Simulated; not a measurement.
# LiMo2: one candidate structure

Aim: relax LiMo2 from this start, cadmium chloride type (R-3m, No. 166), and see where it ends.

Computed with an electronic-structure code (DFT PBE, scalar-relativistic, plane waves, PAW, unless a step's input says otherwise).

### 1 The system as given

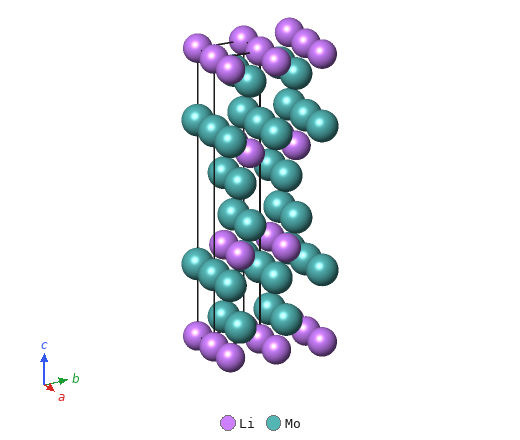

The starting structure, seen slightly off an axis (lithium purple, molybdenum teal). 2×2×1 cells are drawn. Atoms on the faces are drawn again on the opposite ones. The cell drawn here is the conventional one.

As a file:

```cif
data_structure
_symmetry_space_group_name_H-M 'R-3m:H'
_symmetry_Int_Tables_number 166
_cell_length_a 3.2038
_cell_length_b 3.2038
_cell_length_c 14.5142
_cell_angle_alpha 90.000
_cell_angle_beta 90.000
_cell_angle_gamma 120.000
_cell_volume 129.02
loop_
_atom_site_label
_atom_site_type_symbol
_atom_site_symmetry_multiplicity
_atom_site_Wyckoff_symbol
_atom_site_fract_x
_atom_site_fract_y
_atom_site_fract_z
_atom_site_occupancy
Li1 Li 3 a 0.00000 0.00000 0.00000 1
Mo1 Mo 6 c 0.66667 0.33333 0.08333 1
```

### 2 Probe: one point at the start

File input.yaml:

```yaml
crystal:
  lattice:
    - [1.6018775074, 0.9248444101, 4.8380798531]
    - [-1.6018775074, 0.9248444101, 4.8380798531]
    - [0.0, -1.8496888202, 4.8380798531]
  atoms:
    - { symbol: Li, position: [0.0, 0.0, 0.0] }
    - { symbol: Mo, position: [0.75, 0.75, 0.75] }
    - { symbol: Mo, position: [0.25, 0.25, 0.25] }
basis:
  ecutwfc: 420
kpoints:
  mp_grid: { grid: [6, 6, 6] }
hamiltonian:
  xc: pbe
scf:
  occupations: { method: gaussian, width: 0.1 }
  lower_state_search: "off"
output:
  forces: true
  stress: true
  eigenvalues: true
```

On the command line:

```
$ dft run input.yaml --threads 1 --pin off --max-ram 2560MiB --backend cpu --events-out ev --progress --plain --runs-dir out
```

Standard output, cut to the lines that bear on the results:

```text
[...]
SCF converged after 6 iterations
Free energy (F): -10111.958737 eV
[...]
E sigma→0 (E₀):  -10111.947667 eV
Entropy (-TS):   -0.022140 eV (-7.380 meV/atom)
Fermi energy:    15.460595 eV
[...]
--- Forces (eV/Å), atoms counted from 1 ---
  atom   1  Li     0.00000000     0.00000000     0.00000000
  atom   2  Mo     0.00000000    -0.00000000     2.86466508
  atom   3  Mo     0.00000000     0.00000000    -2.86466508
[...]
--- Stress (GPa, compression-positive) ---
        6.614470       0.000000       0.000000
        0.000000       6.614470       0.000000
        0.000000      -0.000000      -3.835150
  P = ⅓ Tr σ = 3.1313 GPa (31.313 kbar)
--- Band table (eV; the first three rows and the last of 32) ---
  k-point 0: bands = ["-45.2738", "-45.1784", "-29.1608", "-19.5505", "-19.1890", "-19.1890", "-19.0843", "-19.0843", "-18.9939", "9.8920", "11.3751", "13.9947", "13.9947", "14.4710", "14.4710", "15.4202", "16.5185", "16.5185", "17.4875", "18.1722"]
[...]
```

Wall time 2.1 s (1 thread of Arm Neoverse V1, shared host); peak memory 0.3 GiB.

Read-out: pressure 3.1 GPa, largest force 2.86 eV/Å, gap on this mesh none (metal). With stress or forces this large, a rough relaxation on a coarse mesh goes ahead of the careful one.

(Continued in part 2 of 4.)
